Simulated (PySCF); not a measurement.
# C2H6SeSi: core binding energies at several levels of theory, part 2 of 3

PySCF 2.14.0. Atoms count from 0. Earlier steps stand in the parts before.

## Step 6: Core-electron binding energies: PBE, X2C

The job: settings as JSON, then the geometry in Å.

```
{"job": {"kind": "xps", "xc": "PBE"}, "charge": 0, "multiplicity": 1}
C     -1.360699    -0.887485     0.282813
C     -0.970902     0.367418     0.037527
Si     0.810358     0.930740    -0.006949
Se     2.271558    -0.813874     0.235184
H     -2.418518    -1.171715     0.298870
H     -0.631902    -1.682563     0.482865
H     -1.741738     1.128008    -0.152322
H      1.081146     1.659171    -1.283371
H      1.124831     1.843182     1.133079
H      1.901388    -1.397192    -1.064958
```

Level: delta-SCF UKS PBE, pcX-2 on the ionised atom, pcseg-1 elsewhere, spin-free X2C.

The program printed:

```text
ground state, core basis on atom 0 (C), 134 functions
  cycle   1  E = -2792.54057862  |g| = 4.21e-01
  cycle   2  E = -2792.47926681  |g| = 6.20e-01
  cycle   3  E = -2792.59238863  |g| = 4.82e-02
  cycle   4  E = -2792.59294533  |g| = 3.58e-02
  cycle   5  E = -2792.59327737  |g| = 1.60e-02
  cycle   6  E = -2792.59334584  |g| = 3.07e-03
  cycle   7  E = -2792.59334852  |g| = 7.43e-04
  cycle   8  E = -2792.59334962  |g| = 2.01e-04
  E(ground) = -2792.59615163 Eh
hole in C 1s of atom 0
  cycle   1  E = -2781.37156191  |g| = 1.52e+00
  cycle   2  E = -2779.16145771  |g| = 2.29e+00
  cycle   3  E = -2781.54852211  |g| = 7.48e-01
  cycle   4  E = -2781.77852135  |g| = 5.77e-01
  cycle   5  E = -2781.92508538  |g| = 1.98e-01
  cycle   6  E = -2781.94391445  |g| = 4.57e-02
  cycle   7  E = -2781.94508491  |g| = 1.44e-02
  cycle   8  E = -2781.94523789  |g| = 4.58e-03
  cycle   9  E = -2781.94525297  |g| = 1.43e-03
  cycle  10  E = -2781.94525630  |g| = 6.02e-04
  cycle  11  E = -2781.94525588  |g| = 3.79e-04
  E(ion) = -2781.94803964 Eh   <S^2> = 0.7728   hole on atom = 1.000   binding energy = 289.750 eV
ground state, core basis on atom 1 (C), 134 functions
  cycle   1  E = -2792.59404358  |g| = 7.38e-02
  cycle   2  E = -2792.59327366  |g| = 5.70e-02
  cycle   3  E = -2792.59274688  |g| = 7.14e-02
  cycle   4  E = -2792.59416475  |g| = 5.06e-03
  cycle   5  E = -2792.59417420  |g| = 4.22e-04
  E(ground) = -2792.59676864 Eh
hole in C 1s of atom 1
  cycle   1  E = -2781.37821769  |g| = 1.53e+00
  cycle   2  E = -2778.71107850  |g| = 2.42e+00
  cycle   3  E = -2781.60021031  |g| = 6.99e-01
  cycle   4  E = -2781.85693563  |g| = 4.50e-01
  cycle   5  E = -2781.93082682  |g| = 2.19e-01
  cycle   6  E = -2781.95312062  |g| = 6.26e-02
  cycle   7  E = -2781.95558243  |g| = 1.52e-02
  cycle   8  E = -2781.95577519  |g| = 4.26e-03
  cycle   9  E = -2781.95578968  |g| = 1.52e-03
  cycle  10  E = -2781.95579261  |g| = 6.62e-04
  cycle  11  E = -2781.95579264  |g| = 4.11e-04
  E(ion) = -2781.95844937 Eh   <S^2> = 0.7738   hole on atom = 1.000   binding energy = 289.483 eV
ground state, core basis on atom 2 (Si), 145 functions
  cycle   1  E = -2792.65910843  |g| = 2.67e-01
  cycle   2  E = -2792.65902829  |g| = 4.76e-02
  cycle   3  E = -2792.65873046  |g| = 5.10e-02
  cycle   4  E = -2792.65927591  |g| = 1.67e-02
  cycle   5  E = -2792.65934447  |g| = 5.62e-03
  cycle   6  E = -2792.65935514  |g| = 3.69e-04
  E(ground) = -2792.66256287 Eh
hole in Si 1s of atom 2
  cycle   1  E = -2723.81690108  |g| = 4.42e+00
  cycle   2  E = -2722.93073897  |g| = 2.64e+00
  cycle   3  E = -2723.45781471  |g| = 1.38e+00
  cycle   4  E = -2724.59258098  |g| = 7.14e-01
  cycle   5  E = -2724.81945117  |g| = 4.13e-01
  cycle   6  E = -2724.90938587  |g| = 8.62e-02
  cycle   7  E = -2724.91361884  |g| = 2.47e-02
  cycle   8  E = -2724.91406133  |g| = 8.31e-03
  cycle   9  E = -2724.91410563  |g| = 1.61e-03
  cycle  10  E = -2724.91410670  |g| = 5.64e-04
  cycle  11  E = -2724.91410518  |g| = 9.71e-05
  E(ion) = -2724.91736087 Eh   <S^2> = 0.7515   hole on atom = 1.000   binding energy = 1843.441 eV
hole in Si 2p of atom 2
  cycle   1  E = -2788.40333335  |g| = 1.24e+00
  cycle   2  E = -2787.58274357  |g| = 1.59e+00
  cycle   3  E = -2788.48634722  |g| = 6.03e-01
  cycle   4  E = -2788.69705718  |g| = 2.88e-01
  cycle   5  E = -2788.73014264  |g| = 1.55e-01
  cycle   6  E = -2788.74426684  |g| = 1.99e-02
  cycle   7  E = -2788.74450858  |g| = 5.20e-03
  cycle   8  E = -2788.74452730  |g| = 2.33e-03
  cycle   9  E = -2788.74452903  |g| = 5.03e-04
  cycle  10  E = -2788.74452952  |g| = 1.42e-04
  E(ion) = -2788.74781939 Eh   <S^2> = 0.7524   hole on atom = 1.002   binding energy = 106.526 eV
  2p3/2 = 106.259 eV   2p1/2 = 106.886 eV
```

Wall time 14 s (1 thread of Arm Neoverse V2, shared host); peak memory 0.54 GiB.

Binding energies by hole, beside the orbital energy of the ground state; the difference holds orbital relaxation and, for a density functional, its self-interaction error:

```
       hole  stands for                   environment  ΔSCF (eV; 2p as the shell's mean)  −ε (eV)   ⟨S²⟩
  C1s on C0          C0          terminal =CH2 carbon                             289.75    269.5  0.773
  C1s on C1          C1                     alkene CH                             289.48    269.3  0.774
Si1s on Si2         Si2  silicon bonded to C, Se, 2 H                            1843.44   1784.0  0.752
Si2p on Si2         Si2  silicon bonded to C, Se, 2 H                             106.47     94.5  0.752
```

With the spin-orbit splitting: Si2 2p3/2 106.26, 2p1/2 106.89 eV. The table gives each 2p level as the mean over the whole 2p shell (two parts 2p3/2, one part 2p1/2), which differs a little from the single hole in the log.

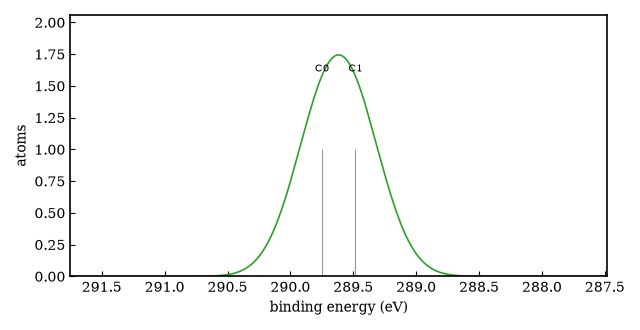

The C1s photoelectron lines, weighted by the number of atoms. Lines are broadened to a width of 0.60 eV (Gaussian).

## Step 7: Core holes by ΔSCF: HF, X2C

Settings changed since step 6:

```diff
@@ -1,2 +1,2 @@
-{"job": {"kind": "xps", "xc": "PBE"}, "charge": 0, "multiplicity": 1}
+{"job": {"kind": "xps", "xc": "HF"}, "charge": 0, "multiplicity": 1}
 C     -1.360699    -0.887485     0.282813
```

Level: delta-SCF UKS HF, pcX-2 on the ionised atom, pcseg-1 elsewhere, spin-free X2C.

The program printed:

```text
ground state, core basis on atom 0 (C), 134 functions
  cycle   1  E = -2790.25003383  |g| = 3.49e-01
  cycle   2  E = -2790.30003657  |g| = 1.15e-01
  cycle   3  E = -2790.30518649  |g| = 4.13e-02
  cycle   4  E = -2790.30594602  |g| = 1.01e-02
  cycle   5  E = -2790.30598199  |g| = 2.78e-03
  cycle   6  E = -2790.30598675  |g| = 8.40e-04
  cycle   7  E = -2790.30598723  |g| = 1.83e-04
  E(ground) = -2790.30598723 Eh
hole in C 1s of atom 0
  cycle   1  E = -2779.05063014  |g| = 1.49e+00
  cycle   2  E = -2779.36510391  |g| = 8.77e-01
  cycle   3  E = -2779.62024123  |g| = 1.27e-01
  cycle   4  E = -2779.62879234  |g| = 3.99e-02
  cycle   5  E = -2779.63023596  |g| = 2.31e-02
  cycle   6  E = -2779.63181588  |g| = 1.58e-02
  cycle   7  E = -2779.63302727  |g| = 1.24e-02
  cycle   8  E = -2779.63416215  |g| = 8.16e-03
  cycle   9  E = -2779.63481406  |g| = 2.98e-03
  cycle  10  E = -2779.63485512  |g| = 8.98e-04
  cycle  11  E = -2779.63485790  |g| = 2.93e-04
  E(ion) = -2779.63485790 Eh   <S^2> = 0.9676   hole on atom = 1.000   binding energy = 290.376 eV
ground state, core basis on atom 1 (C), 134 functions
  cycle   1  E = -2790.30804609  |g| = 2.66e-02
  cycle   2  E = -2790.30811846  |g| = 5.30e-03
  cycle   3  E = -2790.30812445  |g| = 3.12e-03
  cycle   4  E = -2790.30812683  |g| = 3.22e-04
  E(ground) = -2790.30812683 Eh
hole in C 1s of atom 1
  cycle   1  E = -2779.07082073  |g| = 1.50e+00
  cycle   2  E = -2779.36834947  |g| = 9.00e-01
  cycle   3  E = -2779.64225447  |g| = 1.31e-01
  cycle   4  E = -2779.65066213  |g| = 3.52e-02
  cycle   5  E = -2779.65182081  |g| = 2.08e-02
  cycle   6  E = -2779.65311341  |g| = 1.48e-02
  cycle   7  E = -2779.65432649  |g| = 1.12e-02
  cycle   8  E = -2779.65533593  |g| = 6.73e-03
  cycle   9  E = -2779.65577168  |g| = 2.24e-03
  cycle  10  E = -2779.65579083  |g| = 7.55e-04
  cycle  11  E = -2779.65579284  |g| = 2.36e-04
  E(ion) = -2779.65579284 Eh   <S^2> = 0.9466   hole on atom = 1.000   binding energy = 289.865 eV
ground state, core basis on atom 2 (Si), 145 functions
  cycle   1  E = -2790.37398876  |g| = 7.31e-02
  cycle   2  E = -2790.37420504  |g| = 8.50e-03
  cycle   3  E = -2790.37422009  |g| = 3.18e-03
  cycle   4  E = -2790.37422303  |g| = 8.57e-04
  cycle   5  E = -2790.37422340  |g| = 2.81e-04
  E(ground) = -2790.37422340 Eh
hole in Si 1s of atom 2
  cycle   1  E = -2721.40620370  |g| = 4.32e+00
  cycle   2  E = -2722.31582808  |g| = 1.05e+00
  cycle   3  E = -2722.45755717  |g| = 1.46e-01
  cycle   4  E = -2722.46751316  |g| = 4.63e-02
  cycle   5  E = -2722.46879409  |g| = 8.81e-03
  cycle   6  E = -2722.46888835  |g| = 4.54e-03
  cycle   7  E = -2722.46892270  |g| = 2.06e-03
  cycle   8  E = -2722.46893658  |g| = 1.10e-03
  cycle   9  E = -2722.46894157  |g| = 6.94e-04
  cycle  10  E = -2722.46894399  |g| = 4.98e-04
  E(ion) = -2722.46894399 Eh   <S^2> = 0.7559   hole on atom = 1.000   binding energy = 1847.797 eV
hole in Si 2p of atom 2
  cycle   1  E = -2786.11953572  |g| = 1.21e+00
  cycle   2  E = -2786.38713726  |g| = 4.60e-01
  cycle   3  E = -2786.44809033  |g| = 6.25e-02
  cycle   4  E = -2786.45052775  |g| = 2.39e-02
  cycle   5  E = -2786.45101649  |g| = 8.69e-03
  cycle   6  E = -2786.45116322  |g| = 5.48e-03
  cycle   7  E = -2786.45125441  |g| = 2.71e-03
  cycle   8  E = -2786.45128681  |g| = 1.19e-03
  cycle   9  E = -2786.45129293  |g| = 5.57e-04
  cycle  10  E = -2786.45129409  |g| = 3.70e-04
  E(ion) = -2786.45129409 Eh   <S^2> = 0.7703   hole on atom = 1.002   binding energy = 106.748 eV
  2p3/2 = 106.530 eV   2p1/2 = 107.125 eV
```

Run time: 19 s. Hardware: 1 thread of Arm Neoverse V2, shared host; peak memory 0.54 GiB.

The holes in one table. −ε is the ground-state orbital energy:

```
       hole  stands for                   environment  ΔSCF (eV; 2p as the shell's mean)  −ε (eV)   ⟨S²⟩
  C1s on C0          C0          terminal =CH2 carbon                  290.38 (doubtful)    306.3  0.968
  C1s on C1          C1                     alkene CH                  289.86 (doubtful)    305.8  0.947
Si1s on Si2         Si2  silicon bonded to C, Se, 2 H                            1847.80   1876.7  0.756
Si2p on Si2         Si2  silicon bonded to C, Se, 2 H                             106.73    115.8  0.770
```

Doubtful: the ion did not converge, its hole moved, or its ⟨S²⟩ is well above 0.75.

With the spin-orbit splitting: Si2 2p3/2 106.53, 2p1/2 107.12 eV. The table gives each 2p level as the mean over the whole 2p shell (two parts 2p3/2, one part 2p1/2), which differs a little from the single hole in the log.

## Step 8: X-ray photoelectron lines: SCAN, X2C

Settings changed since step 7:

```diff
@@ -1,2 +1,2 @@
-{"job": {"kind": "xps", "xc": "HF"}, "charge": 0, "multiplicity": 1}
+{"job": {"kind": "xps", "basis": "pcX-1"}, "charge": 0, "multiplicity": 1}
 C     -1.360699    -0.887485     0.282813
```

With the program's defaults for keys left out, this is: delta-SCF UKS SCAN, pcX-1 on the ionised atom, pcseg-1 elsewhere, spin-free X2C.

The program printed:

```text
ground state, core basis on atom 0 (C), 113 functions
  cycle   1  E = -2793.21332263  |g| = 3.98e-01
  cycle   2  E = -2793.18661434  |g| = 4.95e-01
  cycle   3  E = -2793.25996854  |g| = 2.87e-02
  cycle   4  E = -2793.26025950  |g| = 1.33e-02
  cycle   5  E = -2793.26032249  |g| = 3.46e-03
  cycle   6  E = -2793.26032613  |g| = 1.56e-03
  cycle   7  E = -2793.26032714  |g| = 7.76e-04
  cycle   8  E = -2793.26032564  |g| = 2.27e-04
  E(ground) = -2793.30270675 Eh
hole in C 1s of atom 0
  cycle   1  E = -2782.00238283  |g| = 1.50e+00
  cycle   2  E = -2780.18128843  |g| = 2.05e+00
  cycle   3  E = -2782.20384635  |g| = 7.33e-01
  cycle   4  E = -2782.48039953  |g| = 4.45e-01
  cycle   5  E = -2782.56408684  |g| = 1.84e-01
  cycle   6  E = -2782.58040719  |g| = 3.79e-02
  cycle   7  E = -2782.58124180  |g| = 1.16e-02
  cycle   8  E = -2782.58136237  |g| = 4.78e-03
  cycle   9  E = -2782.58139210  |g| = 2.79e-03
  cycle  10  E = -2782.58140805  |g| = 1.36e-03
  cycle  11  E = -2782.58141148  |g| = 8.70e-04
  cycle  12  E = -2782.58141381  |g| = 3.26e-04
  E(ion) = -2782.62316605 Eh   <S^2> = 0.7952   hole on atom = 1.000   binding energy = 290.605 eV
ground state, core basis on atom 1 (C), 113 functions
  cycle   1  E = -2793.25937817  |g| = 6.13e-02
  cycle   2  E = -2793.25562655  |g| = 1.31e-01
  cycle   3  E = -2793.26028248  |g| = 7.31e-03
  cycle   4  E = -2793.26030083  |g| = 4.15e-03
  cycle   5  E = -2793.26030566  |g| = 1.08e-03
  cycle   6  E = -2793.26030397  |g| = 2.10e-04
  E(ground) = -2793.30266058 Eh
hole in C 1s of atom 1
  cycle   1  E = -2782.01178734  |g| = 1.51e+00
  cycle   2  E = -2779.77930493  |g| = 2.17e+00
  cycle   3  E = -2782.24731215  |g| = 6.99e-01
  cycle   4  E = -2782.53824390  |g| = 3.35e-01
  cycle   5  E = -2782.57485260  |g| = 1.87e-01
  cycle   6  E = -2782.59155516  |g| = 4.35e-02
  cycle   7  E = -2782.59272113  |g| = 1.30e-02
  cycle   8  E = -2782.59287751  |g| = 4.97e-03
  cycle   9  E = -2782.59291850  |g| = 2.93e-03
  cycle  10  E = -2782.59294007  |g| = 1.78e-03
  cycle  11  E = -2782.59295015  |g| = 1.12e-03
  cycle  12  E = -2782.59295555  |g| = 5.12e-04
  cycle  13  E = -2782.59295632  |g| = 1.70e-04
  E(ion) = -2782.63471852 Eh   <S^2> = 0.8013   hole on atom = 1.000   binding energy = 290.289 eV
ground state, core basis on atom 2 (Si), 125 functions
  cycle   1  E = -2793.35643457  |g| = 1.84e-01
  cycle   2  E = -2793.35527952  |g| = 7.98e-02
  cycle   3  E = -2793.35318953  |g| = 1.14e-01
  cycle   4  E = -2793.35688840  |g| = 1.20e-02
  cycle   5  E = -2793.35692964  |g| = 4.18e-03
  cycle   6  E = -2793.35693307  |g| = 2.82e-04
  E(ground) = -2793.35792073 Eh
hole in Si 1s of atom 2
  cycle   1  E = -2724.40958898  |g| = 4.35e+00
  cycle   2  E = -2724.13247609  |g| = 2.26e+00
  cycle   3  E = -2724.54410502  |g| = 1.12e+00
  cycle   4  E = -2725.30638265  |g| = 5.17e-01
  cycle   5  E = -2725.44017035  |g| = 2.47e-01
  cycle   6  E = -2725.47409150  |g| = 5.90e-02
  cycle   7  E = -2725.47608859  |g| = 1.36e-02
  cycle   8  E = -2725.47620468  |g| = 6.41e-03
  cycle   9  E = -2725.47622942  |g| = 2.23e-03
  cycle  10  E = -2725.47623195  |g| = 6.49e-04
  cycle  11  E = -2725.47623358  |g| = 3.26e-04
  E(ion) = -2725.48624468 Eh   <S^2> = 0.7528   hole on atom = 1.000   binding energy = 1846.882 eV
hole in Si 2p of atom 2
  cycle   1  E = -2789.06566825  |g| = 1.23e+00
  cycle   2  E = -2788.61714803  |g| = 1.30e+00
  cycle   3  E = -2789.21244284  |g| = 5.08e-01
  cycle   4  E = -2789.37607440  |g| = 1.95e-01
  cycle   5  E = -2789.39145439  |g| = 1.00e-01
  cycle   6  E = -2789.39765200  |g| = 1.46e-02
  cycle   7  E = -2789.39777476  |g| = 4.56e-03
  cycle   8  E = -2789.39778460  |g| = 2.20e-03
  cycle   9  E = -2789.39778811  |g| = 6.32e-04
  cycle  10  E = -2789.39778982  |g| = 2.82e-04
  E(ion) = -2789.41054452 Eh   <S^2> = 0.7532   hole on atom = 1.002   binding energy = 107.414 eV
  2p3/2 = 107.156 eV   2p1/2 = 107.779 eV
```

Run time: 19 s. Hardware: 1 thread of Arm Neoverse V2, shared host; peak memory 0.54 GiB.

Binding energies by hole, beside the orbital energy of the ground state; the difference holds orbital relaxation and, for a density functional, its self-interaction error:

| hole | stands for | environment | ΔSCF (eV; 2p as the shell's mean) | −ε (eV) | ⟨S²⟩ |
| --- | --- | --- | --- | --- | --- |
| C1s on C0 | C0 | terminal =CH2 carbon | 290.61 | 274.0 | 0.795 |
| C1s on C1 | C1 | alkene CH | 290.29 | 273.7 | 0.801 |
| Si1s on Si2 | Si2 | silicon bonded to C, Se, 2 H | 1846.88 | 1794.0 | 0.753 |
| Si2p on Si2 | Si2 | silicon bonded to C, Se, 2 H | 107.36 | 96.8 | 0.753 |

With the spin-orbit splitting: Si2 2p3/2 107.16, 2p1/2 107.78 eV. The table gives each 2p level as the mean over the whole 2p shell (two parts 2p3/2, one part 2p1/2), which differs a little from the single hole in the log.

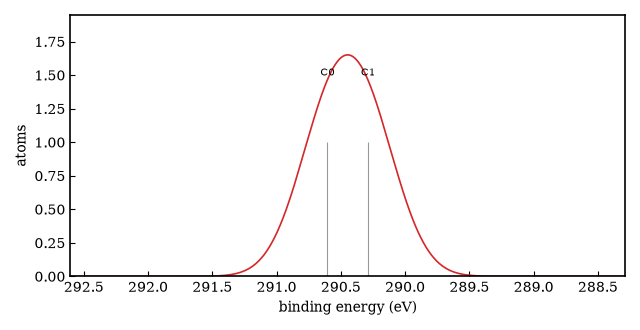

The C1s photoelectron lines, weighted by the number of atoms. Lines are broadened to a width of 0.60 eV (Gaussian).

## Step 9: Core holes by ΔSCF: SCAN, X2C

Settings changed since step 8:

```diff
@@ -1,2 +1,2 @@
-{"job": {"kind": "xps", "basis": "pcX-1"}, "charge": 0, "multiplicity": 1}
+{"job": {"kind": "xps", "basis": "def2-TZVP"}, "charge": 0, "multiplicity": 1}
 C     -1.360699    -0.887485     0.282813
```

With the program's defaults for keys left out, this is: delta-SCF UKS SCAN, def2-TZVP on the ionised atom, pcseg-1 elsewhere, spin-free X2C.

The program printed:

```text
ground state, core basis on atom 0 (C), 120 functions
  cycle   1  E = -2793.22913119  |g| = 4.10e-01
  cycle   2  E = -2793.19712056  |g| = 5.22e-01
  cycle   3  E = -2793.27877209  |g| = 3.16e-02
  cycle   4  E = -2793.27911524  |g| = 1.52e-02
  cycle   5  E = -2793.27918431  |g| = 4.24e-03
  cycle   6  E = -2793.27919358  |g| = 1.63e-03
  cycle   7  E = -2793.27919434  |g| = 8.89e-04
  cycle   8  E = -2793.27919587  |g| = 2.75e-04
  E(ground) = -2793.32197100 Eh
hole in C 1s of atom 0
  cycle   1  E = -2782.02076084  |g| = 1.46e+00
  cycle   2  E = -2780.21551829  |g| = 1.91e+00
  cycle   3  E = -2782.16811288  |g| = 7.70e-01
  cycle   4  E = -2782.48587146  |g| = 4.38e-01
  cycle   5  E = -2782.56663823  |g| = 1.89e-01
  cycle   6  E = -2782.58507420  |g| = 4.08e-02
  cycle   7  E = -2782.58604426  |g| = 1.31e-02
  cycle   8  E = -2782.58619545  |g| = 4.94e-03
  cycle   9  E = -2782.58622942  |g| = 3.09e-03
  cycle  10  E = -2782.58624818  |g| = 1.69e-03
  cycle  11  E = -2782.58625476  |g| = 1.06e-03
  cycle  12  E = -2782.58625751  |g| = 4.70e-04
  E(ion) = -2782.62804132 Eh   <S^2> = 0.7932   hole on atom = 1.000   binding energy = 290.997 eV
ground state, core basis on atom 1 (C), 120 functions
  cycle   1  E = -2793.28008946  |g| = 3.15e-02
  cycle   2  E = -2793.27908623  |g| = 6.80e-02
  cycle   3  E = -2793.28035630  |g| = 4.69e-03
  cycle   4  E = -2793.28036389  |g| = 2.67e-03
  cycle   5  E = -2793.28036233  |g| = 7.16e-04
  cycle   6  E = -2793.28036593  |g| = 1.28e-04
  E(ground) = -2793.32293153 Eh
hole in C 1s of atom 1
  cycle   1  E = -2782.03028940  |g| = 1.47e+00
  cycle   2  E = -2779.80805026  |g| = 2.04e+00
  cycle   3  E = -2782.20875065  |g| = 7.41e-01
  cycle   4  E = -2782.54296394  |g| = 3.30e-01
  cycle   5  E = -2782.57676964  |g| = 1.95e-01
  cycle   6  E = -2782.59623117  |g| = 4.65e-02
  cycle   7  E = -2782.59756816  |g| = 1.40e-02
  cycle   8  E = -2782.59775720  |g| = 5.41e-03
  cycle   9  E = -2782.59781174  |g| = 3.49e-03
  cycle  10  E = -2782.59784767  |g| = 2.21e-03
  cycle  11  E = -2782.59786133  |g| = 1.38e-03
  cycle  12  E = -2782.59786709  |g| = 6.37e-04
  cycle  13  E = -2782.59786762  |g| = 1.99e-04
  E(ion) = -2782.63955490 Eh   <S^2> = 0.8025   hole on atom = 1.000   binding energy = 290.709 eV
ground state, core basis on atom 2 (Si), 122 functions
  cycle   1  E = -2793.30510282  |g| = 4.55e-02
  cycle   2  E = -2793.30438099  |g| = 6.10e-02
  cycle   3  E = -2793.30524999  |g| = 2.29e-02
  cycle   4  E = -2793.30539733  |g| = 2.69e-03
  cycle   5  E = -2793.30539895  |g| = 7.37e-04
  cycle   6  E = -2793.30540206  |g| = 2.22e-04
  E(ground) = -2793.30732840 Eh
hole in Si 1s of atom 2
  cycle   1  E = -2724.34009010  |g| = 2.95e+00
  cycle   2  E = -2723.87515691  |g| = 1.95e+00
  cycle   3  E = -2724.45911654  |g| = 1.03e+00
  cycle   4  E = -2725.19752000  |g| = 3.83e-01
  cycle   5  E = -2725.25178922  |g| = 2.40e-01
  cycle   6  E = -2725.28596449  |g| = 3.28e-02
  cycle   7  E = -2725.28656462  |g| = 1.05e-02
  cycle   8  E = -2725.28663113  |g| = 5.68e-03
  cycle   9  E = -2725.28665086  |g| = 1.99e-03
  cycle  10  E = -2725.28665578  |g| = 6.30e-04
  cycle  11  E = -2725.28665246  |g| = 4.17e-04
  E(ion) = -2725.29717428 Eh   <S^2> = 0.7528   hole on atom = 1.000   binding energy = 1850.651 eV
hole in Si 2p of atom 2
  cycle   1  E = -2789.01457443  |g| = 1.19e+00
  cycle   2  E = -2788.46199298  |g| = 1.31e+00
  cycle   3  E = -2789.12727288  |g| = 5.46e-01
  cycle   4  E = -2789.31880704  |g| = 2.04e-01
  cycle   5  E = -2789.33580914  |g| = 1.05e-01
  cycle   6  E = -2789.34254041  |g| = 1.66e-02
  cycle   7  E = -2789.34269931  |g| = 4.66e-03
  cycle   8  E = -2789.34271270  |g| = 2.44e-03
  cycle   9  E = -2789.34271620  |g| = 6.65e-04
  cycle  10  E = -2789.34271643  |g| = 2.93e-04
  E(ion) = -2789.35726338 Eh   <S^2> = 0.7531   hole on atom = 1.003   binding energy = 107.487 eV
  2p3/2 = 107.238 eV   2p1/2 = 107.851 eV
```

Wall time 22 s (1 thread of Arm Neoverse V2, shared host); peak memory 0.54 GiB.

The holes in one table. −ε is the ground-state orbital energy:

| hole | stands for | environment | ΔSCF (eV; 2p as the shell's mean) | −ε (eV) | ⟨S²⟩ |
| --- | --- | --- | --- | --- | --- |
| C1s on C0 | C0 | terminal =CH2 carbon | 291.00 | 274.0 | 0.793 |
| C1s on C1 | C1 | alkene CH | 290.71 | 273.7 | 0.803 |
| Si1s on Si2 | Si2 | silicon bonded to C, Se, 2 H | 1850.65 | 1794.9 | 0.753 |
| Si2p on Si2 | Si2 | silicon bonded to C, Se, 2 H | 107.44 | 96.8 | 0.753 |

With the spin-orbit splitting: Si2 2p3/2 107.24, 2p1/2 107.85 eV. The table gives each 2p level as the mean over the whole 2p shell (two parts 2p3/2, one part 2p1/2), which differs a little from the single hole in the log.

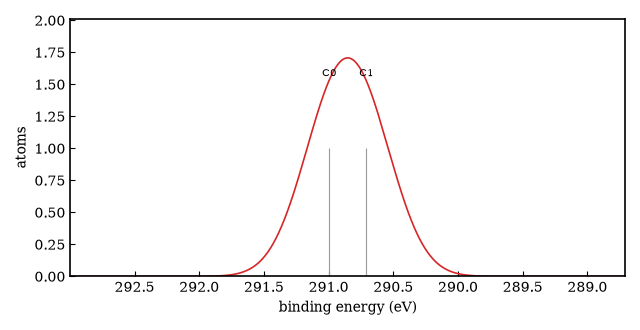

The C1s photoelectron lines, weighted by the number of atoms. Lines are broadened to a width of 0.60 eV (Gaussian).

(Continued in part 3 of 3.)
